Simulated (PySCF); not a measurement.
## Electronic structure of C$_{5}$H$_{8}$FNSi (charge +1, doublet) in real space

```xyz
16

C     2.6080   -0.3725    0.2991
C     1.2488    0.0364   -0.0426
C     0.0390   -0.5621    0.4597
F    -0.0353   -1.5693    1.2836
N    -1.0417    0.0304   -0.0204
Si   -2.8030   -0.3656    0.2977
C    -0.5809    1.0388   -0.8572
C     0.7930    1.0590   -0.8856
H     2.8722   -0.0053    1.2989
H     3.3314    0.0330   -0.4040
H     2.6902   -1.4596    0.3630
H    -3.3195    0.9587    0.6229
H    -2.7161   -1.3180    1.3930
H    -3.2169   -0.8958   -0.9970
H    -1.2817    1.6674   -1.3718
H     1.4050    1.7334   -1.4509
```

Geometry: GFN2-xTB.

Theory: PySCF, UKS B3LYP, pcH-1 on C F H N Si, non-relativistic, mean-field spin-orbit, GIAO.

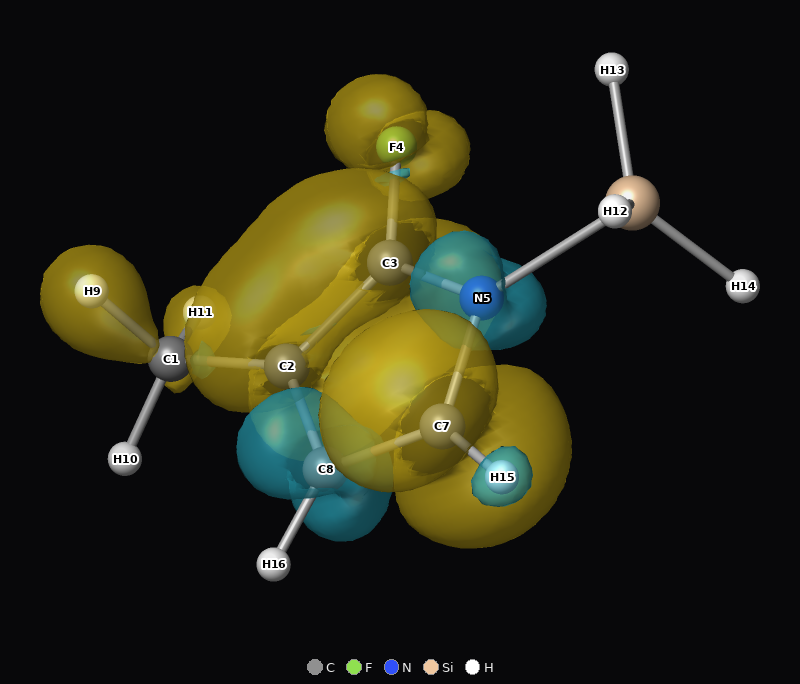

Figure 1. Isosurfaces of the spin density (α minus β) at +0.015 (yellow) and −0.015 e/Å³ (cyan), seen at a tilt.

Q: Describe the spin distribution.

A: The unpaired spin (1 electron) lies mostly on C7 (about 0.3), C3 (about 0.3), C2 (about 0.2) and F4 (about 0.1), in electrons by Hirshfeld's partition.

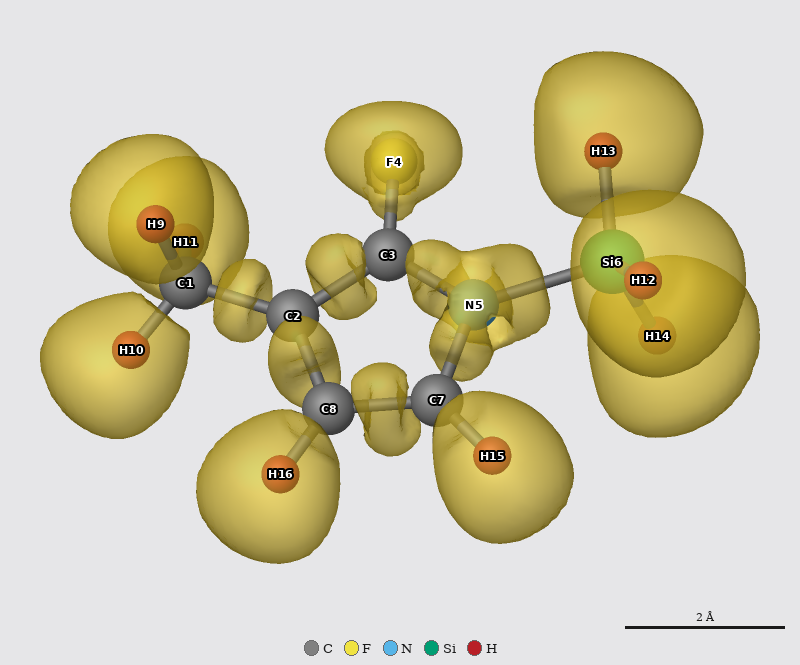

Figure 2. Isosurface of the ELF at 0.75 (yellow), seen at a tilt. Only the valence region is drawn (cores and ρ < 0.01 e/Å³ removed).

Q: Where are the electrons localised?

A: At this value the surface marks out four regions between bonded C–C atoms (shared pairs), eight regions around hydrogen nuclei, one region on F in which the atom's valence shell and bonds are merged and one region on N in which the atom's valence shell and bonds are merged. Profiles from the grid: C–F (1.30 Å): the ELF peaks at about 0.85 between the atoms (a shared but strongly polarised pair). C–N (1.32 Å): the ELF peaks at about 0.90 between the atoms; a covalent bond.

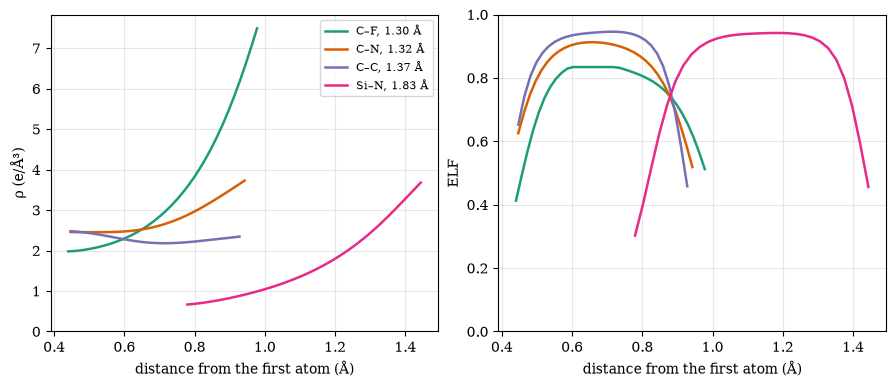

Figure 3. Electron density and electron localisation function along straight lines between neighbouring atoms. The curves leave out the atomic cores.

Q: What kind of bonding do the profiles show?

A: C–F (1.30 Å): ρ is about 2.5 e/Å³ halfway; the ELF peaks at about 0.85 between the atoms (a polar covalent bond).
C–N (1.32 Å): ρ is about 2.5 e/Å³ halfway; the ELF peaks at about 0.90 between the atoms; localised, covalent bonding.
C–C (1.37 Å): ρ is about 2.2 e/Å³ halfway; the ELF peaks at about 0.95 between the atoms; a covalent bond.
Si–N (1.83 Å): ρ is about 0.86 e/Å³ halfway; the ELF peaks at about 0.95 between the atoms: a polar covalent bond.

Timing: the PySCF run behind this (16 atoms in its input) took 1.8 min (wall time) on one thread of Arm Neoverse V1, with a peak memory of 0.97 GiB. The host was shared, so the time is rough.
